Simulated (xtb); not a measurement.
## Run report: BBr$_{2}$Cl, geometry relaxation (part 1 of 2)

- system: BBr$_{2}$Cl
- method: GFN2-xTB (xtb 6.7.1 later snapshot)

The geometry comes from this level: GFN2-xTB.

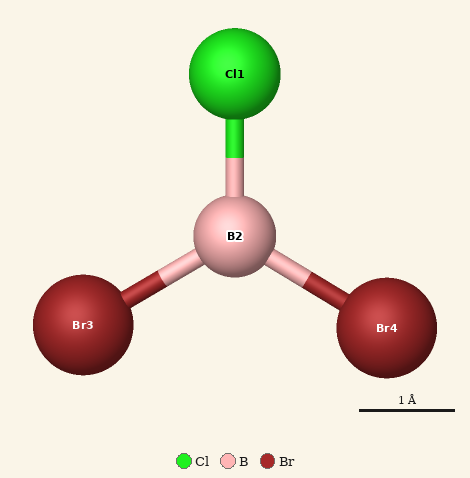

Figure 1. The input geometry (ball-and-stick view, seen on its broad side; atoms are numbered from 1 in the order of the input). Bond lengths as drawn: B–Br 1.88 Å and B–Cl 1.72 Å.

Input file (start.xyz)
```
4

Cl    -0.20056    -1.64654     0.63115
B     -0.01433    -0.04398     0.02635
Br     1.26404     1.12150     0.75973
Br    -1.04915     0.56903    -1.41724
```

Launched with:
```bash
xtb start.xyz --opt vtight -P 1 > start.out 2> xtb.err
```

Log
```
* xtb version 6.7.1
   ID    Z sym.   atoms
    1   17 Cl     1
    2    5 B      2
    3   35 Br     3, 4

           -------------------------------------------------
          |                Calculation Setup                |
           -------------------------------------------------

          program call               : xtb start.xyz --opt vtight -P 1
          coordinate file            : start.xyz
          omp threads                :                     1

           -------------------------------------------------
          |                 G F N 2 - x T B                 |
           -------------------------------------------------

      * Hamiltonian:
        H0-scaling (s, p, d)           1.850000    2.230000    2.230000
        zeta-weighting                 0.500000
      * Dispersion:
        s8                             2.700000
        a1                             0.520000
        a2                             5.000000
        s9                             5.000000
      * Repulsion:
        kExp                           1.500000    1.000000
        rExp                           1.000000
      * Coulomb:
        alpha                          2.000000
        third order                    shell-resolved
        anisotropic                    true
        a3                             3.000000
        a5                             4.000000
        cn-shift                       1.200000
        cn-exp                         4.000000
        max-rad                        5.000000

          ...................................................
          :                      SETUP                      :
          :.................................................:
          :  # basis functions                  34          :
          :  # atomic orbitals                  31          :
          :  # shells                           11          :
          :  # electrons                        24          :
          :  max. iterations                   250          :
          :  Hamiltonian                  GFN2-xTB          :
          :  restarted?                      false          :
          :  GBSA solvation                  false          :
          :  PC potential                    false          :
          :  electronic temp.          300.0000000     K    :
          :  accuracy                    1.0000000          :
          :  -> integral cutoff          0.2500000E+02      :
          :  -> integral neglect         0.1000000E-07      :
          :  -> SCF convergence          0.1000000E-05 Eh   :
          :  -> wf. convergence          0.1000000E-03 e    :
          :  Broyden damping             0.4000000          :
          :  net charge                          0          :
          :  unpaired electrons                  0          :
          ...................................................

 iter      E             dE          RMSdq      gap      omega  full diag
   1    -13.6781436 -0.136781E+02  0.103E+01    6.33       0.0  T
   2    -13.7533556 -0.752120E-01  0.126E+01    2.30       1.0  T
   3    -14.0538695 -0.300514E+00  0.560E+00    3.66       1.0  T
   4    -14.0332812  0.205884E-01  0.347E+00    3.40       1.0  T
   5    -14.0613120 -0.280308E-01  0.166E+00    3.83       1.0  T
   6    -14.0635078 -0.219581E-02  0.787E-01    4.00       1.0  T
   7    -14.0640669 -0.559110E-03  0.358E-01    3.99       1.0  T
   8    -14.0641337 -0.667138E-04  0.275E-01    3.97       1.0  T
   9    -14.0642679 -0.134265E-03  0.142E-01    4.02       1.0  T
  10    -14.0642801 -0.121577E-04  0.965E-02    3.99       1.0  T
  11    -14.0643025 -0.223866E-04  0.285E-02    4.01       1.8  T
  12    -14.0643035 -0.101563E-05  0.108E-02    4.01       4.6  T
  13    -14.0643040 -0.509278E-06  0.262E-03    4.01      19.1  T
  14    -14.0643040 -0.263610E-07  0.854E-04    4.01      58.5  T
  15    -14.0643040 -0.199475E-08  0.117E-04    4.01     426.3  T

   *** convergence criteria satisfied after 15 iterations ***

         #    Occupation            Energy/Eh            Energy/eV
      -------------------------------------------------------------
         1        2.0000           -1.1008741             -29.9563
       ...           ...                  ...                  ...
         6        2.0000           -0.5330222             -14.5043
         7        2.0000           -0.5181916             -14.1007
         8        2.0000           -0.4716307             -12.8337
         9        2.0000           -0.4708570             -12.8127
        10        2.0000           -0.4619029             -12.5690
        11        2.0000           -0.4594104             -12.5012
        12        2.0000           -0.4538501             -12.3499 (HOMO)
        13                         -0.3066297              -8.3438 (LUMO)
        14                         -0.1456116              -3.9623
        15                         -0.1339211              -3.6442
        16                         -0.0841005              -2.2885
        17                         -0.0327563              -0.8913
       ...                                ...                  ...
        31                          0.8628482              23.4793
      -------------------------------------------------------------
                  HL-Gap            0.1472204 Eh            4.0061 eV
             Fermi-level           -0.3802399 Eh          -10.3469 eV

 SCC (total)                   0 d,  0 h,  0 min,  0.004 sec
 SCC setup                      ...        0 min,  0.000 sec (  1.171%)
 Dispersion                     ...        0 min,  0.000 sec (  0.414%)
 classical contributions        ...        0 min,  0.000 sec (  0.076%)
 integral evaluation            ...        0 min,  0.001 sec ( 13.642%)
 iterations                     ...        0 min,  0.003 sec ( 63.441%)
 molecular gradient             ...        0 min,  0.001 sec ( 19.879%)
 printout                       ...        0 min,  0.000 sec (  1.179%)

         :::::::::::::::::::::::::::::::::::::::::::::::::::::
         ::                     SUMMARY                     ::
         :::::::::::::::::::::::::::::::::::::::::::::::::::::
         :: total energy             -14.039938683781 Eh    ::
         :: gradient norm              0.001637218780 Eh/a0 ::
         :: HOMO-LUMO gap              4.006070445213 eV    ::
         ::.................................................::
         :: SCC energy               -14.064303619055 Eh    ::
         :: -> isotropic ES            0.044264040962 Eh    ::
         :: -> anisotropic ES         -0.001140550555 Eh    ::
         :: -> anisotropic XC         -0.024221736026 Eh    ::
         :: -> dispersion             -0.003673794026 Eh    ::
         :: repulsion energy           0.024364935274 Eh    ::
         :: add. restraining           0.000000000000 Eh    ::
         :: total charge               0.000000000000 e     ::
         :::::::::::::::::::::::::::::::::::::::::::::::::::::

      -----------------------------------------------------------
     |                   =====================                   |
     |                        A N C O P T                        |
     |                   =====================                   |
     |               Approximate Normal Coordinate               |
     |                Rational Function Optimizer                |
      -----------------------------------------------------------

          ...................................................
          :                      SETUP                      :
          :.................................................:
          :   optimization level         verytight          :
          :   max. optcycles                   200          :
          :   ANC micro-cycles                  20          :
          :   degrees of freedom                 6          :
          :.................................................:
          :   RF solver                   davidson          :
          :   write xtbopt.log                true          :
          :   linear?                        false          :
          :   energy convergence         0.1000000E-06 Eh   :
          :   grad. convergence          0.2000000E-03 Eh/α :
          :   maximum RF displ.          1.0000000          :
          :   Hlow (freq-cutoff)         0.1000000E-01      :
          :   Hmax (freq-cutoff)         5.0000000          :
          :   S6 in model hess.         20.0000000          :
          ...................................................

generating ANC from exact Hessian ...
Using Lindh-Hessian (1995)
 Shifting diagonal of input Hessian by    9.8893074771644988E-003
 Lowest  eigenvalues of input Hessian
    0.000000    0.000000    0.000000    0.000000    0.000000    0.000000
    0.010000    0.036419    0.056410    0.334766    0.779912    1.190045
 Highest eigenvalues
    0.010000    0.036419    0.056410    0.334766    0.779912    1.190045

........................................................................
.............................. CYCLE    1 ..............................
........................................................................

 iter      E             dE          RMSdq      gap      omega  full diag
   1    -14.0643040 -0.140643E+02  0.904E-05    4.01       0.0  T
   2    -14.0643040 -0.813571E-12  0.584E-05    4.01     855.5  T
   3    -14.0643040 -0.145395E-10  0.300E-05    4.01    1666.7  T
     SCC iter.                  ...        0 min,  0.001 sec
     gradient                   ...        0 min,  0.001 sec
 * total energy  :   -14.0399387 Eh     change       -0.6018297E-11 Eh
   gradient norm :     0.0016373 Eh/α   predicted     0.0000000E+00 (-100.00%)
   displ. norm   :     0.2374221 α      lambda       -0.2570606E-03
   maximum displ.:     0.2374125 α      in ANC's #1, #2, #3, ...

........................................................................
.............................. CYCLE    2 ..............................
........................................................................

 iter      E             dE          RMSdq      gap      omega  full diag
   1    -14.0618214 -0.140618E+02  0.561E-01    3.90       0.0  T
   2    -14.0618361 -0.147141E-04  0.324E-01    3.92       1.0  T
   3    -14.0618205  0.155465E-04  0.139E-01    3.89       1.0  T
   4    -14.0618524 -0.318336E-04  0.102E-01    3.92       1.0  T
   5    -14.0618631 -0.107243E-04  0.378E-02    3.91       1.3  T
   6    -14.0618644 -0.131642E-05  0.103E-02    3.91       4.8  T
   7    -14.0618645 -0.105052E-06  0.534E-03    3.91       9.4  T
   8    -14.0618645 -0.245338E-07  0.270E-03    3.91      18.5  T
   9    -14.0618645 -0.698970E-08  0.515E-04    3.91      97.1  T
  10    -14.0618645 -0.110175E-09  0.125E-04    3.91     398.9  T
     SCC iter.                  ...        0 min,  0.001 sec
     gradient                   ...        0 min,  0.001 sec
 * total energy  :   -14.0385831 Eh     change        0.1355633E-02 Eh
   gradient norm :     0.0134204 Eh/α   predicted    -0.1317529E-03 (-109.72%)
   displ. norm   :     0.1381417 α      lambda       -0.1825846E-02
   maximum displ.:     0.1381385 α      in ANC's #1, #4, #2, ...

........................................................................
.............................. CYCLE    3 ..............................
........................................................................

 iter      E             dE          RMSdq      gap      omega  full diag
   1    -14.0639945 -0.140640E+02  0.329E-01    4.00       0.0  T
   2    -14.0639997 -0.518694E-05  0.194E-01    3.99       1.0  T
   3    -14.0639824  0.172204E-04  0.966E-02    4.01       1.0  T
   4    -14.0640074 -0.250070E-04  0.598E-02    3.99       1.0  T
   5    -14.0640105 -0.304937E-05  0.221E-02    4.00       2.3  T
   6    -14.0640109 -0.436779E-06  0.625E-03    3.99       8.0  T
   7    -14.0640110 -0.393544E-07  0.336E-03    3.99      14.9  T
   8    -14.0640110 -0.107044E-07  0.160E-03    3.99      31.3  T
   9    -14.0640110 -0.262882E-08  0.451E-04    3.99     110.8  T
  10    -14.0640110 -0.136833E-09  0.283E-04    3.99     176.6  T
     SCC iter.                  ...        0 min,  0.001 sec
     gradient                   ...        0 min,  0.001 sec
 * total energy  :   -14.0397986 Eh     change       -0.1215538E-02 Eh
   gradient norm :     0.0044670 Eh/α   predicted    -0.9303442E-03 ( -23.46%)
   displ. norm   :     0.0705992 α      lambda       -0.3141534E-03
   maximum displ.:     0.0705667 α      in ANC's #1, #4, #2, ...

........................................................................
.............................. CYCLE    4 ..............................
........................................................................

 iter      E             dE          RMSdq      gap      omega  full diag
   1    -14.0642348 -0.140642E+02  0.165E-01    4.00       0.0  T
   2    -14.0642361 -0.127132E-05  0.947E-02    4.00       1.0  T
   3    -14.0642371 -0.102845E-05  0.346E-02    4.01       1.4  T
   4    -14.0642366  0.566166E-06  0.280E-02    4.00       1.8  T
   5    -14.0642382 -0.166616E-05  0.109E-02    4.00       4.6  T
   6    -14.0642383 -0.108479E-06  0.246E-03    4.00      20.3  T
   7    -14.0642383 -0.606593E-08  0.150E-03    4.00      33.4  T
   8    -14.0642383 -0.210528E-08  0.648E-04    4.00      77.2  T
   9    -14.0642383 -0.407098E-09  0.656E-05    4.00     762.7  T
     SCC iter.                  ...        0 min,  0.001 sec
     gradient                   ...        0 min,  0.001 sec
 * total energy  :   -14.0399600 Eh     change       -0.1614261E-03 Eh
   gradient norm :     0.0003267 Eh/α   predicted    -0.1578593E-03 (  -2.21%)
   displ. norm   :     0.0033578 α      lambda       -0.5193620E-06
   maximum displ.:     0.0031094 α      in ANC's #1, #4, #2, ...

........................................................................
.............................. CYCLE    5 ..............................
........................................................................
```

The xtb run behind this (4 atoms in its input) needed 0.04 s of wall time on one thread of Arm Neoverse V2. The host was shared with other jobs, which can slow a run.
